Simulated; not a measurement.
**The 2H-WTe2 bilayer (2H stacking) between two gates**

Aim: screening and gap of the neutral 2H-WTe2 bilayer (2H stacking) between oppositely charged gates.

Calculated with an electronic-structure code; plane-wave DFT, PBE-D3(BJ), built-in PAW.

## Step 1: Set-up

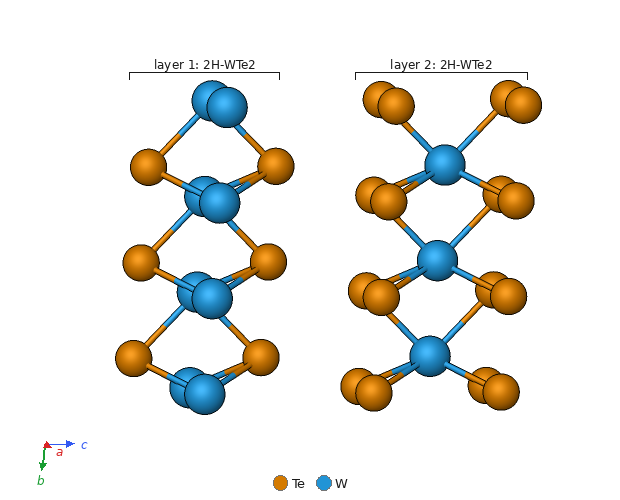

Start, viewed from the side, with the c axis across the page; tellurium orange, tungsten blue. 1×3×1 cells are drawn. Bonds to atoms that aren't drawn are left out. Some periodic images of atoms are drawn too.

The cell holds 6 atoms: 4 Te and 2 W. Its edges and angles: a = 3.550 Å, b = 3.550 Å, c = 53.567 Å, α = 90.0°, β = 90.0°, γ = 120.0°. Regions: layer 1: 2H-WTe2, 3 atoms (2 Te and 1 W); layer 2: 2H-WTe2, 3 atoms (2 Te and 1 W). Vacuum lies along c.

## Step 2: Relaxing the slab

The starting cell is a guess, so the in-plane lattice and the atoms are relaxed first, with the slab cut off from its images along the normal.

input.yaml reads:

```yaml
crystal:
  lattice:
    - [3.55, 0.0, 0.0]
    - [-1.775, 3.0743901834, 0.0]
    - [0.0, 0.0, 53.5672636854]
  atoms:
    - { symbol: Te, position: [0.3333333333, 0.6666666667, 0.3948306959] }
    - { symbol: W, position: [0.0, 0.0, 0.4320141506] }
    - { symbol: Te, position: [0.3333333333, 0.6666666667, 0.4691976053] }
    - { symbol: Te, position: [0.0, 0.0, 0.5308023947] }
    - { symbol: W, position: [0.3333333333, 0.6666666667, 0.5679858494] }
    - { symbol: Te, position: [0.0, 0.0, 0.6051693041] }
  periodic: [true, true, false]
kpoints:
  mp_grid: { grid: [12, 12, 1] }
hamiltonian:
  xc: pbe
  dispersion: d3bj
scf:
  occupations: { method: fermi_dirac, width: 0.05 }
  convergence: { dr2_threshold: 1.0e-09 }
relax:
  f_tol: 0.004
  max_steps: 90
  cell: {}
output:
  write_potential: true
  write_density: true
  volumetric_format: npy
```

The run is started by

```sh
dft run input.yaml --threads 4 --pin off --max-ram 8192MiB --backend cpu --events-out ev --progress --plain --runs-dir out
```

Numbers of over 12 decimals in the logs are rounded to 6 here.

The program printed:

```text
Warning: relax.cell: scf.convergence.dr2_threshold = 1e-9 eV is looser than the 1.32656342382e-10 eV advised for a relaxation that steers and ends on the stress (1e-10 eV for each atom of the cell: 6, times the square of relax.cell.stress_2d_tol = 0.05 N/m over 21.3 Å (the atoms' height at the walk's start and 5 Å past either face), 2.351e-2 GPa, over a crystal's default 0.05). What an SCF threshold leaves in a stress goes as its square root, and in the free energy as the threshold itself, and one threshold admits the most on a small cell: [figures from the program's tests cut] Set scf.convergence.dr2_threshold to 1.32656342382e-10 eV or tighter. [rest of the remark cut]
Engine: dft, aarch64-unknown-linux-gnu
Pseudopotentials: kind: paw
Pseudopotential: Te, paw, valence charge 16, recommended cutoff 420 eV (normal), Te.paw
Pseudopotential: W, paw, valence charge 14, recommended cutoff 420 eV (normal), W.paw
Functional definition: PBE
  parameter kappa = 0.804
  parameter beta = 0.066725
  exchange = pbe_x(kappa = kappa, mu = beta*pi^2/3)
  correlation = pbe_c(beta = beta)
Crystal: 6 atoms, lattice volume = 584.638 Å³
Basis set: ecut = 420 eV, 11297 PW (Γ), exchange–correlation on 48×48×720 points (8 copies of the dense FFT grid, shifted against one another)
Bands: 56, of which v1, the nominal top of the filled ones, is band 46 counted from 1 (45 counted from 0)
Symmetry: 12 space group operations
Space group: P-3m1 (ITA 164), of the structure as read, at distance tolerance 8.4e-5 Å
k-points: 19 of 144
Non-local potential: Te, projectors of the file, l = 0: 2, l = 1: 2, l = 2: 2, l = 3: 2
Non-local potential: W, projectors of the file, l = 0: 3, l = 1: 2, l = 2: 2, l = 3: 1
PAW form: soft (Blöchl's): semilocal exchange-correlation on the pseudo side does not see the compensation charge
PAW one-centre angular grid: Te, 590 points (default); XC on 64 Gauss nodes
PAW one-centre angular grid: W, 590 points (default); XC on 64 Gauss nodes
Initial density: superposition of atomic densities (neutral atoms: chi_scale 0, normalization atom), corrected by the library's trained network
Initial wavefunctions: pseudopotential atomic-orbital guess
Functional: x = pbe(κ = 0.804, μ = 0.219515), c = pbe(β = 0.066725)
SCF iter   1: F=—  HF=-48691.701486 eV  |F-HF|=—  |Δ(HF+E_count)|=         —  Δρ=2.38e-3  dr2=1.07e-1  ethr=1.77e-3  ⟨swp⟩=16.7  Hψ=6704  notcnv=0
preconditioner: auto → Resta (q_TF=auto, 2.005 Å⁻¹)  ε∞=2.7  [insulator: Δε(μ)=0.716 eV  Ē_g=7.014 eV  σ=0.050 eV  W_gap=1.00  n_scr=34 (ndim 8)  ℏωp=9.2 eV  f_vac=0.715  D(μ)=0.00/eV (n_scr^D=0)  ε∞_Penn≈2.7  vacuum switching on, ρ_ref=3.6e-3 e/Å³]
SCF iter   2: F=—  HF=-48691.720755 eV  |F-HF|=—  |Δ(HF+E_count)|=   1.93e-2  Δρ=1.89e-3  dr2=3.16e-1  ethr=1.16e-4  ⟨swp⟩=4.1  Hψ=2139  notcnv=0  defer=36
SCF iter   3: F=—  HF=-48691.702271 eV  |F-HF|=—  |Δ(HF+E_count)|=   1.85e-2  Δρ=1.05e-3  dr2=1.60e-2  ethr=1.16e-4  ⟨swp⟩=3.7  Hψ=1690  notcnv=0  defer=36
SCF iter   4: F=—  HF=-48691.704182 eV  |F-HF|=—  |Δ(HF+E_count)|=   1.91e-3  Δρ=3.29e-4  dr2=1.82e-3  ethr=1.73e-5  ⟨swp⟩=2.7  Hψ=1409  notcnv=0  defer=36
SCF iter   5: F=—  HF=-48691.704307 eV  |F-HF|=—  |Δ(HF+E_count)|=   1.25e-4  Δρ=2.22e-4  dr2=1.30e-3  ethr=1.98e-6  ⟨swp⟩=3.0  Hψ=1591  notcnv=0  defer=36
SCF iter   6: F=—  HF=-48691.704225 eV  |F-HF|=—  |Δ(HF+E_count)|=   8.15e-5  Δρ=1.01e-4  dr2=2.51e-4  ethr=1.41e-6  ⟨swp⟩=2.1  Hψ=1242  notcnv=0  defer=36
SCF iter   7: F=—  HF=-48691.704216 eV  |F-HF|=—  |Δ(HF+E_count)|=   9.48e-6  Δρ=2.04e-5  dr2=7.91e-6  ethr=2.73e-7  ⟨swp⟩=2.7  Hψ=1504  notcnv=0  defer=36
SCF iter   8: F=—  HF=-48691.704260 eV  |F-HF|=—  |Δ(HF+E_count)|=   4.44e-5  Δρ=5.17e-6  dr2=6.50e-7  ethr=8.60e-9  ⟨swp⟩=3.2  Hψ=1759  notcnv=0  defer=36
SCF iter   9: F=—  HF=-48691.704260 eV  |F-HF|=—  |Δ(HF+E_count)|=   8.97e-8  Δρ=8.59e-7  dr2=1.19e-8  ethr=7.07e-10  ⟨swp⟩=3.1  Hψ=1652  notcnv=0  defer=36
SCF iter  10: F=-48691.704260 eV  HF=-48691.704260 eV  |F-HF|=2.20e-9  |Δ(HF+E_count)|=   7.80e-9  Δρ=2.33e-7  dr2=3.95e-10  ethr=1.09e-12  ⟨swp⟩=11.7  Hψ=9782  notcnv=0
SCF 1 converged in 10 iterations: F = -48691.704260 eV  dr2 = 3.95e-10
  greatest PAW one-centre occupation: 1.000 electrons in one spin orbital (limit 2), on the W atom at site 4 (counted from 0), in its partial waves of l = 0
relax step   1: F+E_penalty+E_count = -48691.70426043 eV  Δ(F+E_penalty+E_count) = +0.000e0 eV  max|allowed force component| = 2.106e0 eV/Å  Δτ_max = 0.0000 Å  P = -11.119 N/m  Ω = 584.638 Å³  fix = [c, alpha, beta]  reactions: c -0.000 N/m  (10 SCF iters, accepted)
Crystal: 6 atoms, lattice volume = 574.429 Å³
Basis set: ecut = 420 eV, 11177 PW (Γ), exchange–correlation on 48×48×720 points (8 copies of the dense FFT grid, shifted against one another)
Initial density: handed on by an earlier stage of this run
Initial wavefunctions: those handed on with the density
iter 1 solved again at ethr=7.69e-4 eV; its pass at ethr=3.10e-3 eV (dr2=7.08e-1 eV) is discarded
SCF iter   1: F=—  HF=-48692.626683 eV  |F-HF|=—  |Δ(HF+E_count)|=         —  Δρ=7.67e-3  dr2=7.17e-1  ethr=7.69e-4  ⟨swp⟩=2.1  Hψ=7270  notcnv=0
preconditioner: auto → Resta (q_TF=auto, 2.011 Å⁻¹)  ε∞=2.5  [insulator: Δε(μ)=0.999 eV  Ē_g=7.580 eV  σ=0.050 eV  W_gap=1.00  n_scr=34 (ndim 8)  ℏωp=9.3 eV  f_vac=0.722  D(μ)=0.00/eV (n_scr^D=0)  ε∞_Penn≈2.5  vacuum switching on, ρ_ref=4.2e-3 e/Å³]
SCF iter   2: F=—  HF=-48692.612917 eV  |F-HF|=—  |Δ(HF+E_count)|=   1.38e-2  Δρ=5.69e-3  dr2=7.08e-1  ethr=7.69e-4  ⟨swp⟩=4.3  Hψ=1972  notcnv=0
SCF iter   3: F=—  HF=-48692.525089 eV  |F-HF|=—  |Δ(HF+E_count)|=   8.78e-2  Δρ=2.36e-3  dr2=2.59e-2  ethr=7.69e-4  ⟨swp⟩=3.8  Hψ=1859  notcnv=0  defer=43
SCF iter   4: F=—  HF=-48692.518978 eV  |F-HF|=—  |Δ(HF+E_count)|=   6.11e-3  Δρ=4.04e-4  dr2=7.83e-4  ethr=2.82e-5  ⟨swp⟩=3.4  Hψ=1771  notcnv=0  defer=46
SCF iter   5: F=—  HF=-48692.519051 eV  |F-HF|=—  |Δ(HF+E_count)|=   7.34e-5  Δρ=1.36e-4  dr2=1.54e-3  ethr=8.51e-7  ⟨swp⟩=3.7  Hψ=2308  notcnv=0  defer=46
SCF iter   6: F=—  HF=-48692.518939 eV  |F-HF|=—  |Δ(HF+E_count)|=   1.12e-4  Δρ=6.04e-5  dr2=6.53e-5  ethr=8.51e-7  ⟨swp⟩=2.9  Hψ=1361  notcnv=0  defer=46
SCF iter   7: F=—  HF=-48692.519005 eV  |F-HF|=—  |Δ(HF+E_count)|=   6.61e-5  Δρ=1.76e-5  dr2=3.24e-6  ethr=7.10e-8  ⟨swp⟩=3.0  Hψ=1523  notcnv=0  defer=46
SCF iter   8: F=—  HF=-48692.519063 eV  |F-HF|=—  |Δ(HF+E_count)|=   5.79e-5  Δρ=3.22e-6  dr2=1.34e-7  ethr=3.52e-9  ⟨swp⟩=3.3  Hψ=2035  notcnv=0  defer=46
[...]
SCF iter   7: F=—  HF=-48692.572441 eV  |F-HF|=—  |Δ(HF+E_count)|=   2.07e-5  Δρ=3.01e-5  dr2=2.82e-5  ethr=1.20e-7  ⟨swp⟩=3.4  Hψ=1759  notcnv=0  defer=13
SCF iter   8: F=—  HF=-48692.572439 eV  |F-HF|=—  |Δ(HF+E_count)|=   1.80e-6  Δρ=8.22e-6  dr2=8.11e-7  ethr=3.06e-8  ⟨swp⟩=2.6  Hψ=1313  notcnv=0  defer=13
SCF iter   9: F=—  HF=-48692.572497 eV  |F-HF|=—  |Δ(HF+E_count)|=   5.78e-5  Δρ=2.11e-6  dr2=4.41e-8  ethr=8.82e-10  ⟨swp⟩=3.1  Hψ=2174  notcnv=0  defer=13
SCF iter  10: F=—  HF=-48692.572497 eV  |F-HF|=—  |Δ(HF+E_count)|=   2.36e-8  Δρ=4.81e-7  dr2=2.33e-9  ethr=4.80e-11  ⟨swp⟩=3.8  Hψ=2105  notcnv=0  defer=13
SCF iter  11: F=-48692.572497 eV  HF=-48692.572497 eV  |F-HF|=3.49e-10  |Δ(HF+E_count)|=   2.15e-9  Δρ=1.39e-7  dr2=1.75e-10  ethr=1.09e-12  ⟨swp⟩=12.9  Hψ=8222  notcnv=0
SCF 3 converged in 11 iterations: F = -48692.572497 eV  dr2 = 1.75e-10
relax step   3: F+E_penalty+E_count = -48692.57249675 eV  Δ(F+E_penalty+E_count) = -5.343e-2 eV  max|allowed force component| = 9.453e-2 eV/Å  Δτ_max = 0.1935 Å  P = +0.131 N/m  Ω = 566.796 Å³  energy of the carried Pulay correction = +9.386e-4 eV  fix = [c, alpha, beta]  reactions: c +0.000 N/m  (11 SCF iters, accepted)
[...]
relax step   4: F+E_penalty+E_count = -48692.57635775 eV  Δ(F+E_penalty+E_count) = -3.861e-3 eV  max|allowed force component| = 5.948e-3 eV/Å  Δτ_max = 0.0484 Å  P = +0.028 N/m  Ω = 569.640 Å³  energy of the carried Pulay correction = +7.870e-4 eV  fix = [c, alpha, beta]  reactions: c +0.000 N/m  (10 SCF iters, accepted)
[...]
relax step   5: F+E_penalty+E_count = -48692.57638458 eV  Δ(F+E_penalty+E_count) = -2.683e-5 eV  max|allowed force component| = 7.172e-3 eV/Å  Δτ_max = 0.0087 Å  P = +0.018 N/m  Ω = 569.702 Å³  energy of the carried Pulay correction = +7.837e-4 eV  fix = [c, alpha, beta]  reactions: c +0.000 N/m  (8 SCF iters, accepted)
[...]
relax step   6: F+E_penalty+E_count = -48692.57639498 eV  Δ(F+E_penalty+E_count) = -1.040e-5 eV  max|allowed force component| = 6.457e-4 eV/Å  Δτ_max = 0.0027 Å  P = +0.006 N/m  Ω = 569.830 Å³  energy of the carried Pulay correction = +7.769e-4 eV  fix = [c, alpha, beta]  reactions: c +0.000 N/m  (8 SCF iters, accepted)
Initial wavefunctions: pseudopotential atomic-orbital guess (no wavefunctions were taken with the density)
iter 1 solved again at ethr=3.63e-7 eV; its pass at ethr=3.10e-3 eV (dr2=3.34e-4 eV) is discarded
SCF iter   1: F=—  HF=-48692.575498 eV  |F-HF|=—  |Δ(HF+E_count)|=         —  Δρ=1.98e-5  dr2=3.12e-7  ethr=3.63e-7  ⟨swp⟩=6.1  Hψ=11654  notcnv=0
eigensolver tolerance schedule: the retry pair's looser diagonalisation over-reported the residual by 1069.39 of it (diagonalisation noise at 0.14 of the residual, at the tolerance the schedule requests for it); recorded, not acted on — ethr = c·dr2/N_el stays at c = 1.0e-1
SCF iter   2: F=—  HF=-48692.575554 eV  |F-HF|=—  |Δ(HF+E_count)|=   5.59e-5  Δρ=1.01e-5  dr2=8.51e-8  ethr=3.39e-10  ⟨swp⟩=5.0  Hψ=3351  notcnv=0
SCF iter   3: F=—  HF=-48692.575554 eV  |F-HF|=—  |Δ(HF+E_count)|=   1.02e-7  Δρ=2.33e-6  dr2=9.11e-8  ethr=9.25e-11  ⟨swp⟩=3.0  Hψ=2139  notcnv=0
SCF iter   4: F=—  HF=-48692.575554 eV  |F-HF|=—  |Δ(HF+E_count)|=   6.90e-9  Δρ=1.20e-6  dr2=1.25e-8  ethr=9.25e-11  ⟨swp⟩=2.9  Hψ=1662  notcnv=0
SCF iter   5: F=—  HF=-48692.575554 eV  |F-HF|=—  |Δ(HF+E_count)|=  5.46e-10  Δρ=4.04e-7  dr2=3.75e-9  ethr=1.36e-11  ⟨swp⟩=3.1  Hψ=1688  notcnv=0
SCF iter   6: F=-48692.575554 eV  HF=-48692.575554 eV  |F-HF|=9.90e-10  |Δ(HF+E_count)|=  5.02e-10  Δρ=1.68e-7  dr2=5.58e-11  ethr=1.09e-12  ⟨swp⟩=16.5  Hψ=9714  notcnv=0
SCF 7 converged in 6 iterations: F = -48692.575554 eV  dr2 = 5.58e-11
relax step   7: F+E_penalty+E_count = -48692.57555388 eV  Δ(F+E_penalty+E_count) = +8.411e-4 eV  max|allowed force component| = 7.173e-4 eV/Å  Δτ_max = 0.0000 Å  P = +0.009 N/m  Ω = 569.830 Å³  fix = [c, alpha, beta]  reactions: c +0.000 N/m  stress off target by 9.49e-3 N/m on what of the cell is left free  SCF on the basis re-selected at this cell (its energy is not comparable with the rows above)  (6 SCF iters)
basis re-selected at this cell: Δ(F+E_penalty+E_count) = +8.411e-4 eV, ΔP = +0.003 N/m vs the last step (what re-selecting the basis moved, of the pressure what is left beyond the Pulay correction that the steps carried, after the strain that the cell walked since its last selection, with what the two solves' SCF thresholds leave and, on support functions, any second-order correction that the steps lacked; it is no m [...]
WARN: The output density's exchange-correlation potential varies sharply where the density is thin. Do not read a vacuum level from v_tot or v_xc, or from such a field of the output density. On a cell that repeats whose density bears no net charge and no dipole along the vacuum's axis use v_es (v_loc + v_h of the components); under efield.dipole_correction with no amplitude use v_es + v_field, which holds any externa [...]
SCF converged after 6 iterations
Free energy (F): -48692.575554 eV
Harris-Foulkes:  -48692.575554 eV  (|F-HF|=9.90e-10)
Internal energy: -48692.575550 eV  (E = F + TS)
E sigma→0 (E₀):  -48692.575552 eV
Entropy (-TS):   -0.000004 eV (-0.001 meV/atom)
Fermi energy:    -4.089055 eV
--- Per-component energies (eV) ---
  E_band       = -2811.497546
  E_kinetic    = 1627.518012
  E_local      = -656318.250421  (includes V_loc(G=0)·N_el)
  E_nonlocal   = -1236.570081
  E_hartree    = 327892.842378
  E_xc         = -1032.305544
  E_vxc        = -896.102819  (∫ρ·V_xc dr)
  E_paw        = -35776.983209  (= ΣΔE_a)
  E_vpaw       = -1773.776746  (= ΣTr[D̂ρ^β])
  E_aug_tail   = -0.000819  (compensation charges beyond the density's cutoff)
  E_ewald      = 316153.967776
  E_disp       = -2.793642  (pairwise vdW)
  E_smearing   = -0.000004  (= −TS)
  E_closure    = 0.000000  (closes the sum)
  Σ components = -48692.575554   (vs F -48692.575554, Δ=0.00e0)
--- Forces (eV/Å), atoms counted from 1 ---
  atom   1  Te    -0.00000000     0.00000000    -0.00071735
  atom   2  W     -0.00000000     0.00000000     0.00021795
  atom   3  Te    -0.00000000    -0.00000000    -0.00014305
  atom   4  Te     0.00000000    -0.00000000     0.00014305
  atom   5  W      0.00000000     0.00000000    -0.00021795
  atom   6  Te     0.00000000     0.00000000     0.00071735
  max |Σ_I F_I| component: 6.94e-18 eV/Å
--- 2D stress c σ (N/m, compression-positive) ---
        0.009494      -0.000000      -0.000000
       -0.000000       0.009494       0.000000
       -0.000000       0.000000       0.000000
  P = ½ c Tr σ = 0.0095 N/m
--- Band table (eV; the first three rows and the last of 19) ---
  k-point 0: bands = [... 42 lower, -5.4670, -5.4670, -5.4350, -4.6008, -1.5439, -1.5439, -1.4357, -1.4357, ... 6 higher]
  k-point 1: bands = [... 42 lower, -5.5667, -5.4700, -5.3874, -4.6630, -1.8735, -1.8201, -1.7632, -1.7080, ... 6 higher]
  k-point 2: bands = [... 42 lower, -5.8503, -5.5850, -5.4298, -5.0196, -2.6593, -2.4833, -2.2555, -2.0931, ... 6 higher]
  k-point 18: bands = [... 42 lower, -6.6083, -6.6083, -4.7723, -4.5752, -3.4326, -3.4326, -3.0196, -2.3464, ... 6 higher]
  the weakly bound empty levels are not read free of the cell's end (no_gap_told)
--- Relaxed structure (6 steps of the walk, 6 accepted, 1 SCFs on fresh bases) ---
  F+E_penalty+E_count = -48692.57555388 eV   max|allowed force component| = 7.173e-4 eV/Å   (the final SCF, on the basis selected at the relaxed cell)
  cell:  # Å, volume = 569.8303 Å³
    - [3.504755, 0, 0]
    - [-1.752378, 3.035207, 0]
    - [0, 0, 53.5672636854]
  atoms:
    - { symbol: Te, position: [0.333333, 0.666667, 0.401842] }
    - { symbol: W, position: [1.050353138056263e-17, -4.8381876281178197e-17, 0.435896] }
    - { symbol: Te, position: [0.333333, 0.666667, 0.469979] }
    - { symbol: Te, position: [9.000025994051805e-18, -5.1388887054199836e-17, 0.530021] }
    - { symbol: W, position: [0.333333, 0.666667, 0.564104] }
    - { symbol: Te, position: [6.99147236777688e-18, -5.540599430674971e-17, 0.598158] }
```

Run time: 78 s. Hardware: 4 threads of Arm Neoverse V1, shared host; peak memory 1.4 GiB.

Relaxation path:

```
step  energy less that of the first step (eV)  largest force component (eV/Å)  volume (Å³)
   1                                   0.0000                          2.1063       584.64
   2                                  -0.8148                          0.3454       574.43
   3                                  -0.8682                          0.0945       566.80
   4                                  -0.8721                          0.0059       569.64
   5                                  -0.8721                          0.0072       569.70
   6                                  -0.8721                          0.0006       569.83
  7*                                  -0.8713                          0.0007       569.83
```

Relaxation steps marked * repeat the geometry before them on a plane-wave basis chosen anew for their cell, so energy and pressure can jump there.

Forces are held to the 12 operations that the run works with; a distortion that breaks them can't arise in this run.

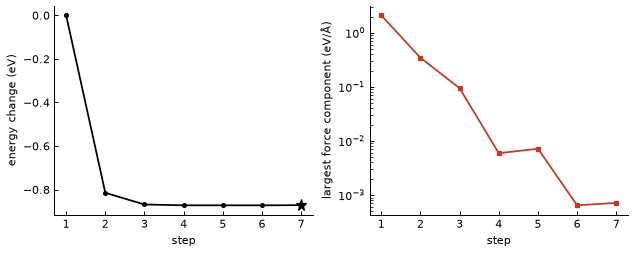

Energy and largest force along the relaxation. Stars mark steps on a basis chosen anew.

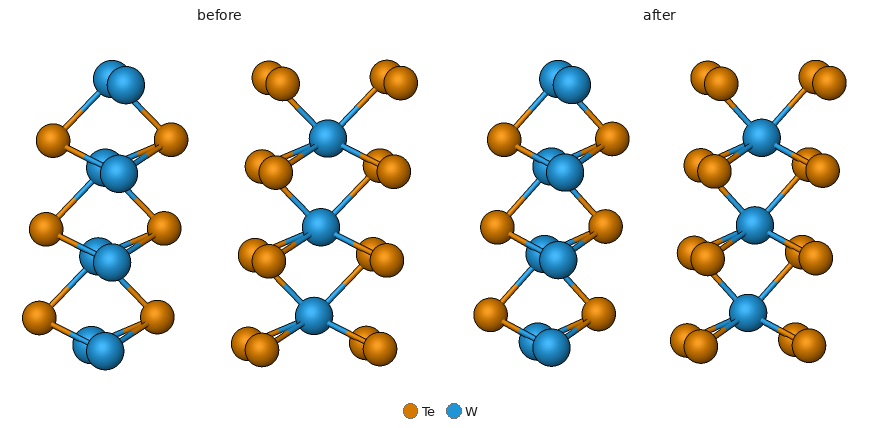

Before and after, at one scale. Bonds to atoms that aren't drawn are left out.

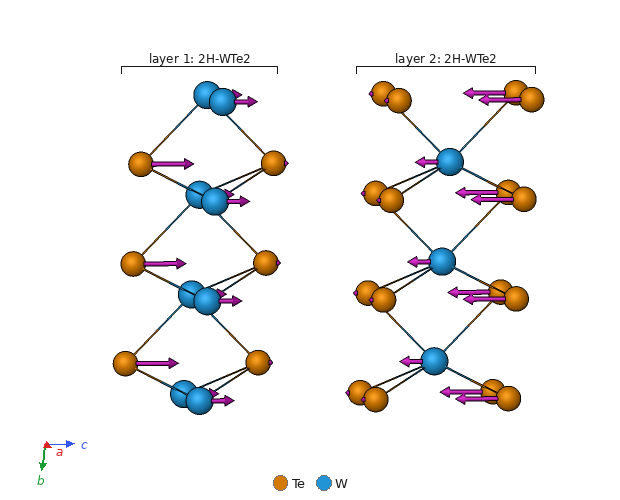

Displacements in the relaxation, exaggerated, measured against the changing cell; the longest in the cell stands for 0.38 Å. Bonds to atoms that aren't drawn are left out. 1×3×1 cells are drawn. Some periodic images of atoms are drawn too.

```
cell as run  before  after  change
      a (Å)   3.550  3.505  -1.3 %
      b (Å)   3.550  3.505  -1.3 %
```

The atoms that moved most (Å, along periodic axes as changes of fractional coordinates times the final cell, across vacuum about the mean position):

```
atom     dx     dy      dz  length
 Te6  0.000  0.000  -0.376   0.376
 Te1  0.000  0.000   0.376   0.376
  W2  0.000  0.000   0.208   0.208
  W5  0.000  0.000  -0.208   0.208
 Te3  0.000  0.000   0.042   0.042
 Te4  0.000  0.000  -0.042   0.042
```

The relaxed structure:

```cif
data_structure
_symmetry_space_group_name_H-M 'P 1'
_symmetry_Int_Tables_number 1
_cell_length_a 3.5048
_cell_length_b 3.5048
_cell_length_c 53.5673
_cell_angle_alpha 90.000
_cell_angle_beta 90.000
_cell_angle_gamma 120.000
_cell_volume 569.83
loop_
_atom_site_label
_atom_site_type_symbol
_atom_site_fract_x
_atom_site_fract_y
_atom_site_fract_z
_atom_site_occupancy
Te1 Te 0.33333 0.66667 0.40184 1
W2 W 0.00000 0.00000 0.43590 1
Te3 Te 0.33333 0.66667 0.46998 1
Te4 Te 0.00000 0.00000 0.53002 1
W5 W 0.33333 0.66667 0.56410 1
Te6 Te 0.00000 0.00000 0.59816 1
```

The lattice constant a goes from 3.550 to 3.505 Å.

(Continued in part 2 of 3.)

[Logs are printed without paths, hosts, clocks, repeated set-up lines and the standing remarks that a program may print on its own settings, such as how far it seeks lower states.]

[Hosts, paths, dates, database ids (printed as entryN), source tags and the programs' standing remarks are cut or masked in the printed files.]

[Maps of the electrostatic potential energy from the program leave out the sawtooth potential of an applied field or a dipole correction, so their vacuum need not be flat; planar profiles and work functions include it.]
